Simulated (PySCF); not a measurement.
Run report: C3H7BrGe, NMR shielding calculation

The run: NMR shielding calculation of C3H7BrGe, SMILES [Br][GeH2][CH]1CC1. Method and program: GIAO PBE0/pcSseg-1 NMR shielding, non-relativistic, gas phase (PySCF 2.14.0).

The geometry comes from this level: GFN2-xTB. Figures and captions count atoms from 1; the log counts them from 0 in places.

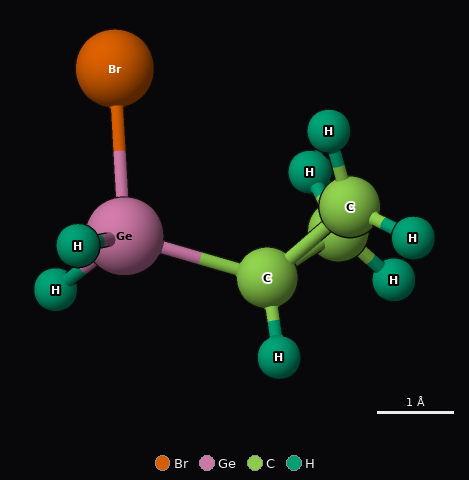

Fig. 1: The structure as given in the input (ball-and-stick view, seen at a tilt). Sticks mark near contacts.

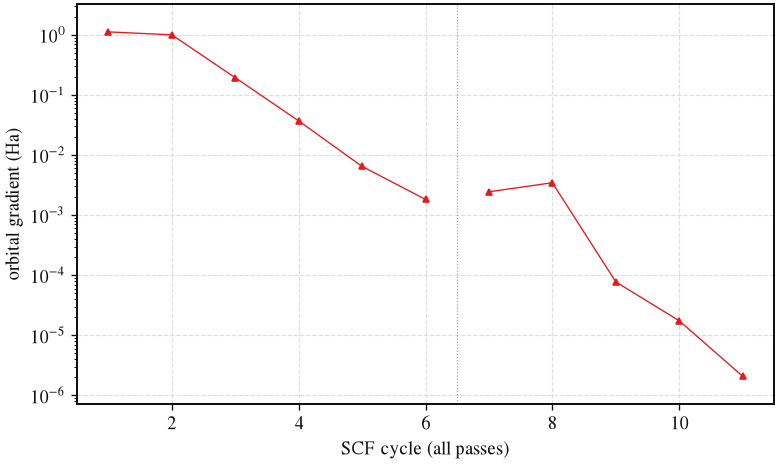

Fig. 2: Convergence of the self-consistent field: orbital gradient against the SCF cycle. The dotted line marks the change from a coarse to the final integration grid. The first 6 cycles use a coarse grid, the final grid takes over at cycle 7, and the field converges after 11 cycles in all.

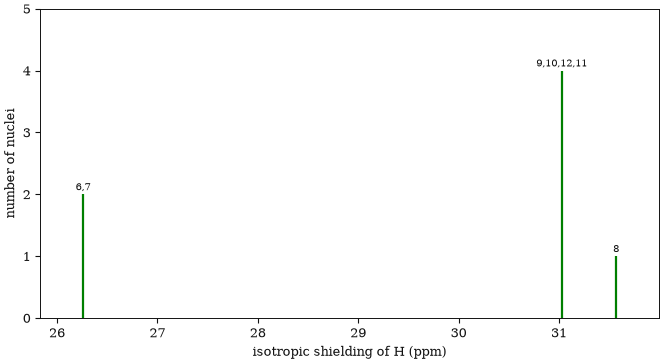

Fig. 3: Isotropic shieldings of the hydrogen nuclei in this fixed geometry, labelled by atom number; shielding grows to the right, so chemical shift grows to the left. The least shielded is H6 (26.3 ppm), the most shielded H8 (31.6 ppm).

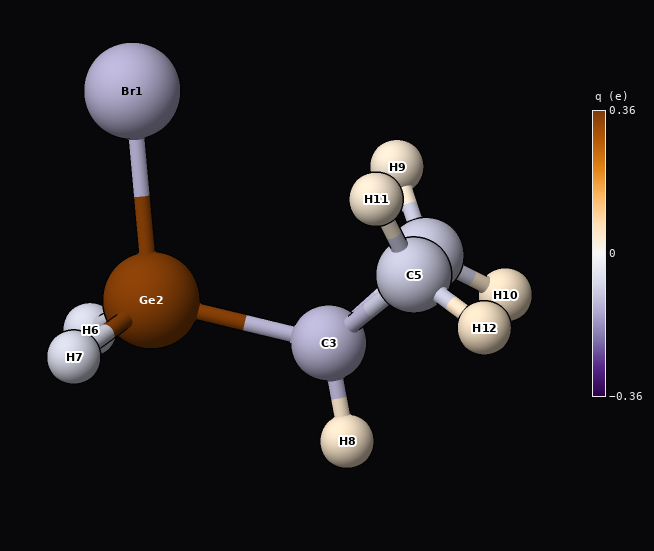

Fig. 4: Hirshfeld charges, as the colour of each atom (ball-and-stick view, seen on its broad side; atoms are numbered from 1 in the order of the input). By element: Br −0.13, Ge +0.34, C −0.12 to −0.09 and H −0.07 to +0.05 e.

The input and output of the run follow.

### The input
```
{"job": {"kind": "nmr", "xc": "PBE0", "basis": "pcSseg-1"}, "charge": 0, "multiplicity": 1}
Br     1.941421     0.942507     1.795779
Ge     1.713511    -0.048420    -0.239849
C     -0.200606    -0.309976    -0.586292
C     -1.154344    -0.610780     0.535127
C     -1.202359     0.717476    -0.139339
H      2.517955    -1.329537    -0.157467
H      2.394997     0.883068    -1.221267
H     -0.406014    -0.796933    -1.531873
H     -0.772098    -0.645770     1.547153
H     -1.949298    -1.317644     0.348601
H     -0.850830     1.575896     0.418652
H     -2.031137     0.939425    -0.795250
```

The first line tells a small driver script what to run in PySCF; the rest is the geometry in Å.

Run as:
```bash
OMP_NUM_THREADS=1 python <driver script> task.json out
```

### The program's output
```
coarse grid: 47592 points
cycle   1  E = -4768.4101908837  dE = -1.323e+00  |g| = 1.120e+00  |ddm| = 3.269e+00
cycle   2  E = -4768.3793093792  dE =  3.088e-02  |g| = 1.001e+00  |ddm| = 1.040e+00
cycle   3  E = -4768.4819584166  dE = -1.026e-01  |g| = 1.937e-01  |ddm| = 7.298e-01
cycle   4  E = -4768.4871780463  dE = -5.220e-03  |g| = 3.704e-02  |ddm| = 1.516e-01
cycle   5  E = -4768.4873271980  dE = -1.492e-04  |g| = 6.468e-03  |ddm| = 2.938e-02
cycle   6  E = -4768.4873360973  dE = -8.899e-06  |g| = 1.828e-03  |ddm| = 7.467e-03
final grid: 97344 points
cycle   7  E = -4768.4873166179  dE =  6.399e-07  |g| = 2.445e-03  |ddm| = 4.058e-03
cycle   8  E = -4768.4873150906  dE =  1.527e-06  |g| = 3.460e-03  |ddm| = 5.249e-03
cycle   9  E = -4768.4873180588  dE = -2.968e-06  |g| = 7.754e-05  |ddm| = 3.147e-03
cycle  10  E = -4768.4873180603  dE = -1.510e-09  |g| = 1.746e-05  |ddm| = 1.069e-04
cycle  11  E = -4768.4873180603  dE = -4.366e-11  |g| = 2.087e-06  |ddm| = 1.394e-05
converged SCF energy = -4768.4873180603

GIAO shielding tensors (ppm)
atom      isotropic    diamagn.    paramagn.     s11        s22        s33       span
  0 Br    2926.933    3124.529    -197.596   2886.992   2940.183   2953.624     66.632
  1 Ge    1359.837    2752.640   -1392.803   1217.657   1383.240   1478.614    260.957
  2 C      185.706     253.632     -67.926    154.847    172.636    229.635     74.788
  3 C      185.118     250.776     -65.658    157.463    179.631    218.261     60.798
  4 C      185.244     250.816     -65.573    157.716    179.478    218.537     60.821
  5 H       26.253      27.268      -1.015     18.679     21.345     38.735     20.056
  6 H       26.265      27.301      -1.036     18.744     21.334     38.718     19.975
  7 H       31.569      31.561       0.008     23.302     27.517     43.887     20.585
  8 H       31.010      30.894       0.116     23.017     31.273     38.739     15.722
  9 H       31.023      30.178       0.844     24.547     25.994     42.526     17.980
 10 H       31.050      30.924       0.126     23.093     31.309     38.748     15.655
 11 H       31.027      30.207       0.821     24.556     25.992     42.534     17.978
```

### Summary

```csv
quantity,value
outcome,converged
total energy,−4768.487318 hartree
HOMO,−8.09 eV
LUMO,0.02 eV
dipole moment,2.25 D
"isotropic shielding, Br",2926.9 ppm
"isotropic shielding, Ge",1359.8 ppm
"isotropic shielding, C",185.1 to 185.7 ppm
"isotropic shielding, H",26.3 to 31.6 ppm
hardware,"1 CPU thread, shared host"
wall time,21 s
peak memory,0.79 GiB
```

### Remarks

Spin–orbit coupling is left out, which matters for the heavy atoms.

Hardware: one thread of Arm Neoverse V2. The machine was shared with other jobs.
